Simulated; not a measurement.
Geometry relaxation of GeNH4

GeNH4, multiplicity 2, computed with PBE0/def2-SVP, UKS.

Figures and captions count atoms from 1; the log counts them from 0 in places.

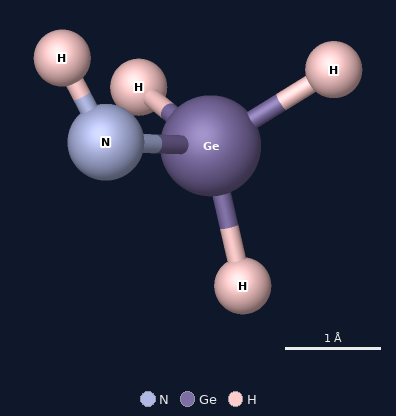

*The starting structure (ball-and-stick view, seen at a tilt). Sticks mark near contacts.*

Input:
```yaml
crystal:
  periodic: [false, false, false]
  atoms:
    - {symbol: N, position_ang: [0.461400, 0.319100, -0.375700]}
    - {symbol: Ge, position_ang: [1.020100, -0.675800, 1.066200]}
    - {symbol: H, position_ang: [1.159100, 0.952900, -0.736500]}
    - {symbol: H, position_ang: [-0.018900, -1.787400, 1.262400]}
    - {symbol: H, position_ang: [1.119900, 0.180400, 2.345600]}
    - {symbol: H, position_ang: [2.407800, -1.257200, 0.745900]}
basis:
  gaussian: {orbitals: def2-SVP}
magnetization: {spin_polarized: true, initial_magnetization: 1}
hamiltonian: {xc: {name: PBE0}}
relax: {}
```

Machine: 1 thread of Intel Xeon @ 2.50GHz (Skylake/Cascade Lake), 32 GiB of memory available, shared host.

Run as:
```bash
dft run molecule.yaml --threads 1 --pin off --max-ram 3480MiB --events-out events.jsonl --progress --plain --runs-dir runs
```

Log:
```
The last accepted step is kept in runs//last_step.txt (removed where the run ends without a failure and the disk answers)
Functional definition: PBE0
  name "PBE0"
  parameter a = 0.25
  parameter kappa = 0.804
  parameter beta = 0.06672455060314922
  exchange = (1 - a)*pbe_x(kappa = kappa, mu = beta*pi^2/3) + a*exact_x
  correlation = pbe_c(beta = beta)
722 factors; integrals over basis functions are off by at most 3.4e-4 eV
mean field evaluation 1: about -58049.8933 eV, gradient 3.0e1 eV
mean field evaluation 2: about -58042.4970 eV, gradient 4.7e1 eV
mean field evaluation 4: about -58053.8991 eV, gradient 9.8e-1 eV
mean field evaluation 8: about -58053.9155 eV, gradient 3.5e-2 eV
mean field evaluation 16: about -58053.9155 eV, gradient 3.4e-4 eV
mean field -58053.91552685 eV, -2133.4420452544 hartree, gradient 4.0e-5 eV, S^2 0.753993; 2 other end points of the search recorded, 0 dependent functions left out
the calculation of the forces begins
reference -58053.91555049 eV, -2133.4420461233 hartree; 22, 21 occupied and 44, 45 virtual orbitals, 722 factors
relax step   1: F+E_penalty+E_count = -58053.91552685 eV  Δ(F+E_penalty+E_count) = +0.000e0 eV  max|allowed force component| = 1.029e0 eV/Å  Δτ_max = 0.0000 Å  (40 SCF iters, accepted)
these checks for a lower state are left out or cut short: starts, cluster_reference, orbital_swaps, neighbouring_geometries, increment
722 factors; integrals over basis functions are off by at most 3.4e-4 eV
mean field -58053.94592346 eV, -2133.4431623091 hartree, gradient 1.9e-5 eV, S^2 0.754055; 0 other end points of the search recorded, 0 dependent functions left out
the calculation of the forces begins
reference -58053.94594717 eV, -2133.4431631807 hartree; 22, 21 occupied and 44, 45 virtual orbitals, 722 factors
relax step   2: F+E_penalty+E_count = -58053.94592346 eV  Δ(F+E_penalty+E_count) = -3.040e-2 eV  max|allowed force component| = 3.275e-1 eV/Å  Δτ_max = 0.0592 Å  (34 SCF iters, accepted)
these checks for a lower state are left out or cut short: starts, cluster_reference, orbital_swaps, neighbouring_geometries, increment
722 factors; integrals over basis functions are off by at most 3.4e-4 eV
mean field evaluation 32: about -58053.9292 eV, gradient 1.5e0 eV
mean field -58053.95280401 eV, -2133.4434151648 hartree, gradient 1.4e-5 eV, S^2 0.754090; 0 other end points of the search recorded, 0 dependent functions left out
the calculation of the forces begins
reference -58053.95282766 eV, -2133.4434160341 hartree; 22, 21 occupied and 44, 45 virtual orbitals, 722 factors
relax step   3: F+E_penalty+E_count = -58053.95280401 eV  Δ(F+E_penalty+E_count) = -6.881e-3 eV  max|allowed force component| = 1.297e-1 eV/Å  Δτ_max = 0.0457 Å  (37 SCF iters, accepted)
these checks for a lower state are left out or cut short: starts, cluster_reference, orbital_swaps, neighbouring_geometries, increment
722 factors; integrals over basis functions are off by at most 3.4e-4 eV
mean field -58053.95185629 eV, -2133.4433803368 hartree, gradient 2.0e-5 eV, S^2 0.754041; 0 other end points of the search recorded, 0 dependent functions left out
the calculation of the forces begins
reference -58053.95187988 eV, -2133.4433812037 hartree; 22, 21 occupied and 44, 45 virtual orbitals, 722 factors
relax step   4: F+E_penalty+E_count = -58053.95185629 eV  Δ(F+E_penalty+E_count) = +9.477e-4 eV  max|allowed force component| = 1.217e-1 eV/Å  Δτ_max = 0.0252 Å  (35 SCF iters, rejected (line search))
these checks for a lower state are left out or cut short: starts, cluster_reference, orbital_swaps, neighbouring_geometries, increment
722 factors; integrals over basis functions are off by at most 3.4e-4 eV
mean field -58053.95412554 eV, -2133.4434637302 hartree, gradient 2.1e-5 eV, S^2 0.754068; 0 other end points of the search recorded, 0 dependent functions left out
the calculation of the forces begins
reference -58053.95414916 eV, -2133.4434645982 hartree; 22, 21 occupied and 44, 45 virtual orbitals, 722 factors
relax step   5: F+E_penalty+E_count = -58053.95412554 eV  Δ(F+E_penalty+E_count) = -1.322e-3 eV  max|allowed force component| = 2.002e-2 eV/Å  Δτ_max = 0.0120 Å  (36 SCF iters, accepted)
these checks for a lower state are left out or cut short: starts, cluster_reference, orbital_swaps, neighbouring_geometries, increment
722 factors; integrals over basis functions are off by at most 3.4e-4 eV
mean field -58053.95422976 eV, -2133.4434675600 hartree, gradient 8.5e-6 eV, S^2 0.754060; 0 other end points of the search recorded, 0 dependent functions left out
the calculation of the forces begins
reference -58053.95425336 eV, -2133.4434684276 hartree; 22, 21 occupied and 44, 45 virtual orbitals, 722 factors
relax step   6: F+E_penalty+E_count = -58053.95422976 eV  Δ(F+E_penalty+E_count) = -1.042e-4 eV  max|allowed force component| = 9.178e-3 eV/Å  Δτ_max = 0.0072 Å  (32 SCF iters, accepted)
these checks for a lower state are left out or cut short: starts, cluster_reference, orbital_swaps, neighbouring_geometries, increment
722 factors; integrals over basis functions are off by at most 3.4e-4 eV
mean field evaluation 64: about -58053.9543 eV, gradient 2.5e-5 eV
mean field -58053.95428408 eV, -2133.4434695565 hartree, gradient 2.5e-5 eV, S^2 0.754059; 0 other end points of the search recorded, 0 dependent functions left out
the calculation of the forces begins
reference -58053.95430768 eV, -2133.4434704238 hartree; 22, 21 occupied and 44, 45 virtual orbitals, 722 factors
relax step   7: F+E_penalty+E_count = -58053.95428408 eV  Δ(F+E_penalty+E_count) = -5.433e-5 eV  max|allowed force component| = 7.944e-3 eV/Å  Δτ_max = 0.0067 Å  (31 SCF iters, accepted)
these checks for a lower state are left out or cut short: starts, cluster_reference, orbital_swaps, neighbouring_geometries, increment
722 factors; integrals over basis functions are off by at most 3.4e-4 eV
mean field -58053.95435296 eV, -2133.4434720876 hartree, gradient 1.7e-5 eV, S^2 0.754061; 0 other end points of the search recorded, 0 dependent functions left out
the calculation of the forces begins
reference -58053.95437654 eV, -2133.4434729542 hartree; 22, 21 occupied and 44, 45 virtual orbitals, 722 factors
relax step   8: F+E_penalty+E_count = -58053.95435296 eV  Δ(F+E_penalty+E_count) = -6.888e-5 eV  max|allowed force component| = 4.403e-2 eV/Å  Δτ_max = 0.0257 Å  (34 SCF iters, accepted)
these checks for a lower state are left out or cut short: starts, cluster_reference, orbital_swaps, neighbouring_geometries, increment
722 factors; integrals over basis functions are off by at most 3.4e-4 eV
mean field -58053.95439618 eV, -2133.4434736761 hartree, gradient 2.0e-5 eV, S^2 0.754058; 0 other end points of the search recorded, 0 dependent functions left out
the calculation of the forces begins
reference -58053.95441976 eV, -2133.4434745427 hartree; 22, 21 occupied and 44, 45 virtual orbitals, 722 factors
relax step   9: F+E_penalty+E_count = -58053.95439618 eV  Δ(F+E_penalty+E_count) = -4.322e-5 eV  max|allowed force component| = 1.740e-2 eV/Å  Δτ_max = 0.0019 Å  (30 SCF iters, accepted)
these checks for a lower state are left out or cut short: starts, cluster_reference, orbital_swaps, neighbouring_geometries, increment
722 factors; integrals over basis functions are off by at most 3.4e-4 eV
mean field -58053.95441293 eV, -2133.4434742916 hartree, gradient 1.8e-5 eV, S^2 0.754057; 0 other end points of the search recorded, 0 dependent functions left out
the calculation of the forces begins
reference -58053.95443651 eV, -2133.4434751580 hartree; 22, 21 occupied and 44, 45 virtual orbitals, 722 factors
relax step  10: F+E_penalty+E_count = -58053.95441293 eV  Δ(F+E_penalty+E_count) = -1.675e-5 eV  max|allowed force component| = 5.542e-4 eV/Å  Δτ_max = 0.0054 Å  (31 SCF iters, accepted)
722 factors; integrals over basis functions are off by at most 3.4e-4 eV
mean field evaluation 96: about -58053.9544 eV, gradient 1.9e-3 eV
```

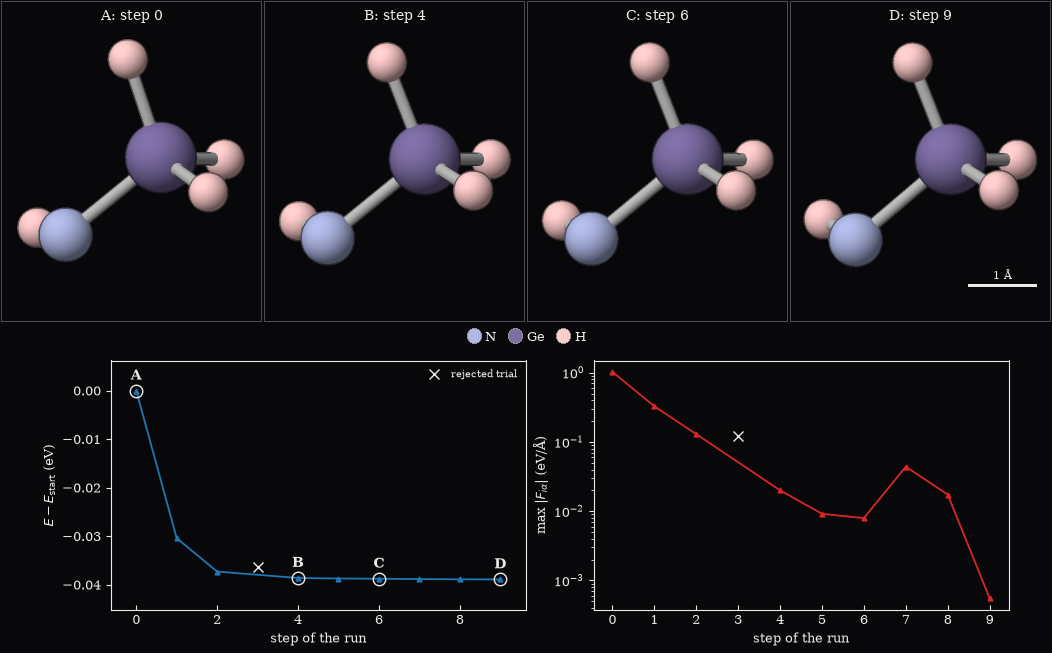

*Frames of the relaxation (ball-and-stick view, seen at a tilt) above the curves, on which the letters mark them (the first geometry is step 0 here and step 1 in the log).*

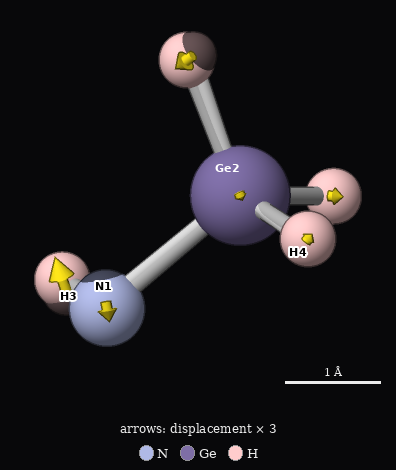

*Start (faint) and end (solid) with the displacements as yellow arrows, magnified 3 times (ball-and-stick view, seen at a tilt). The two geometries are laid on each other by the best rigid fit.*

The energy falls by 0.039 eV in 9 geometry steps. Largest force component: 1 eV/Å at the start, 0.00055 eV/Å at the end. The line search rejected the trial step at point 3 (counted from 0) and went back. The largest move after the best rigid fit is that of H3, 0.14 Å. Largest moves by element: H 0.14 Å, N 0.08 Å, Ge 0.03 Å. Distances before and after: N1–Ge2 1.839 → 1.868 Å, N1–H3 1.009 → 1.032 Å. Among the angles that change: Ge2–N1–H3 114.2° → 107.6°, N1–Ge2–H5 111.7° → 109.7°. (Atoms are counted from 1 in the order of the input.)

```
mean field -58053.95441293 eV, -2133.4434742916 hartree, gradient 1.8e-5 eV, S^2 0.754057; 3 other end points of the search recorded, 0 dependent functions left out
the calculation of the forces begins
reference -58053.95443651 eV, -2133.4434751580 hartree; 22, 21 occupied and 44, 45 virtual orbitals, 722 factors
Total energy: -58053.95443651 eV, -2133.4434751580 hartree
Atom 0 at     0.451234     0.285396    -0.442693 Å, force     0.000248    -0.000076    -0.000554 eV/Å
Atom 1 at     1.021844    -0.695236     1.041433 Å, force    -0.000362    -0.000226     0.000116 eV/Å
Atom 2 at     1.152665     1.021690    -0.619148 Å, force    -0.000391     0.000118     0.000376 eV/Å
Atom 3 at    -0.009251    -1.801591     1.297886 Å, force     0.000284     0.000245    -0.000131 eV/Å
Atom 4 at     1.123867     0.234377     2.270203 Å, force     0.000411    -0.000027    -0.000111 eV/Å
Atom 5 at     2.409042    -1.312636     0.760219 Å, force    -0.000189    -0.000034     0.000304 eV/Å
Dipole moment:     0.278402     0.072293     0.156361 e Å
```

Trajectory as extended XYZ (Å, eV, eV/Å), 10 frames, from step=1 to step=10:
```
6
Properties=species:S:1:pos:R:3:forces:R:3 step=1 energy=-58053.91553
N     0.4614    0.3191   -0.3757   -1.0288  -0.2580  -0.1273
Ge    1.0201   -0.6758    1.0662    0.1857  -0.1717   0.1890
H     1.1591    0.9529   -0.7365    0.7287   0.5113  -0.1282
H    -0.0189   -1.7874    1.2624    0.0267  -0.0119   0.0291
H     1.1199    0.1804    2.3456   -0.0214   0.0615  -0.0291
H     2.4078   -1.2572    0.7459    0.1092  -0.1312   0.0666
6
Properties=species:S:1:pos:R:3:forces:R:3 step=2 energy=-58053.94592
N     0.4407    0.3200   -0.3912   -0.3275   0.0419  -0.2183
Ge    1.0287   -0.6858    1.0462    0.1377  -0.1609   0.1915
H     1.1521    0.9927   -0.6982    0.2009   0.0750   0.0471
H    -0.0061   -1.7952    1.2746   -0.0025  -0.0052   0.0029
H     1.1161    0.2084    2.3021    0.0040   0.0277  -0.0224
H     2.4178   -1.3081    0.7743   -0.0127   0.0215  -0.0008
6
Properties=species:S:1:pos:R:3:forces:R:3 step=3 energy=-58053.95280
N     0.4300    0.3159   -0.4056    0.0677   0.1234  -0.1183
Ge    1.0238   -0.6995    1.0411    0.0597   0.0230   0.0514
H     1.1657    1.0008   -0.6553   -0.0932  -0.1298   0.0712
H    -0.0092   -1.8078    1.2857    0.0186   0.0086   0.0042
H     1.1195    0.2315    2.2710   -0.0109  -0.0313   0.0013
H     2.4194   -1.3088    0.7710   -0.0419   0.0061  -0.0098
6
Properties=species:S:1:pos:R:3:forces:R:3 step=4 energy=-58053.95186 accepted=F
N     0.4284    0.3011   -0.4260    0.0376   0.0010   0.0292
Ge    1.0276   -0.6858    1.0410   -0.1053  -0.1217   0.0394
H     1.1657    0.9905   -0.6325    0.0261   0.1029  -0.0832
H    -0.0028   -1.7941    1.2830   -0.0102  -0.0380   0.0369
H     1.1191    0.2271    2.2810    0.0144   0.0369  -0.0031
H     2.4114   -1.3068    0.7614    0.0373   0.0188  -0.0192
6
Properties=species:S:1:pos:R:3:forces:R:3 step=5 energy=-58053.95413
N     0.4321    0.3131   -0.4172    0.0018  -0.0200   0.0090
Ge    1.0224   -0.6945    1.0423   -0.0032   0.0148  -0.0116
H     1.1689    0.9977   -0.6483    0.0047  -0.0024   0.0095
H    -0.0045   -1.8065    1.2911   -0.0029   0.0034  -0.0022
H     1.1175    0.2278    2.2767   -0.0004   0.0011   0.0027
H     2.4130   -1.3055    0.7633    0.0001   0.0031  -0.0074
6
Properties=species:S:1:pos:R:3:forces:R:3 step=6 energy=-58053.95423
N     0.4343    0.3074   -0.4208    0.0064  -0.0002  -0.0032
Ge    1.0222   -0.6940    1.0424   -0.0092  -0.0046   0.0016
H     1.1688    0.9982   -0.6411   -0.0025   0.0059  -0.0026
H    -0.0057   -1.8048    1.2919    0.0013  -0.0020   0.0026
H     1.1175    0.2293    2.2761    0.0031   0.0010   0.0016
H     2.4123   -1.3041    0.7595    0.0009  -0.0001  -0.0001
6
Properties=species:S:1:pos:R:3:forces:R:3 step=7 energy=-58053.95428
N     0.4373    0.3033   -0.4252    0.0079   0.0033  -0.0030
Ge    1.0216   -0.6940    1.0422   -0.0045  -0.0052   0.0032
H     1.1668    1.0022   -0.6368   -0.0063   0.0024  -0.0016
H    -0.0061   -1.8047    1.2935   -0.0003  -0.0009   0.0012
H     1.1187    0.2301    2.2753    0.0018   0.0012  -0.0001
H     2.4112   -1.3049    0.7590    0.0013  -0.0008   0.0004
6
Properties=species:S:1:pos:R:3:forces:R:3 step=8 energy=-58053.95435
N     0.4489    0.2872   -0.4412    0.0435   0.0426  -0.0081
Ge    1.0210   -0.6950    1.0415    0.0027  -0.0020   0.0024
H     1.1563    1.0192   -0.6206   -0.0440  -0.0400   0.0078
H    -0.0086   -1.8026    1.2983   -0.0009   0.0003  -0.0011
H     1.1231    0.2338    2.2710   -0.0003   0.0001  -0.0023
H     2.4088   -1.3105    0.7590   -0.0010  -0.0010   0.0013
6
Properties=species:S:1:pos:R:3:forces:R:3 step=9 energy=-58053.95440
N     0.4483    0.2885   -0.4399    0.0174   0.0127  -0.0008
Ge    1.0215   -0.6952    1.0415   -0.0016   0.0002  -0.0009
H     1.1560    1.0182   -0.6215   -0.0159  -0.0122   0.0014
H    -0.0086   -1.8025    1.2975    0.0001   0.0002   0.0000
H     1.1229    0.2339    2.2707    0.0002  -0.0004  -0.0001
H     2.4093   -1.3110    0.7597   -0.0002  -0.0005   0.0003
6
Properties=species:S:1:pos:R:3:forces:R:3 step=10 energy=-58053.95441
N     0.4512    0.2854   -0.4427    0.0002  -0.0001  -0.0006
Ge    1.0218   -0.6952    1.0414   -0.0004  -0.0002   0.0001
H     1.1527    1.0217   -0.6191   -0.0004   0.0001   0.0004
H    -0.0093   -1.8016    1.2979    0.0003   0.0002  -0.0001
H     1.1239    0.2344    2.2702    0.0004   0.0000  -0.0001
H     2.4090   -1.3126    0.7602   -0.0002   0.0000   0.0003
```

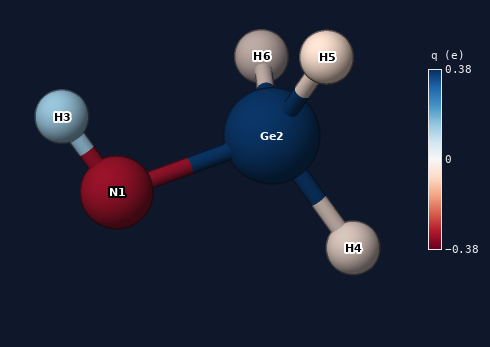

*Mulliken charges, as the colour of each atom (ball-and-stick view, seen at a tilt; atoms are numbered from 1 in the order of the input).*

By element: N −0.32, Ge +0.37 and H −0.06 to +0.14 e.

Key numbers:

- outcome: converged
- total energy: −2133.443475 hartree
- basis functions: 66
- largest force: 0.001 eV/Å
- ⟨S²⟩: 0.754
- SCF solution under orbital rotations: stable
- dipole moment: 1.57 D
- wall time: 33 s
- peak memory: 0.18 GiB
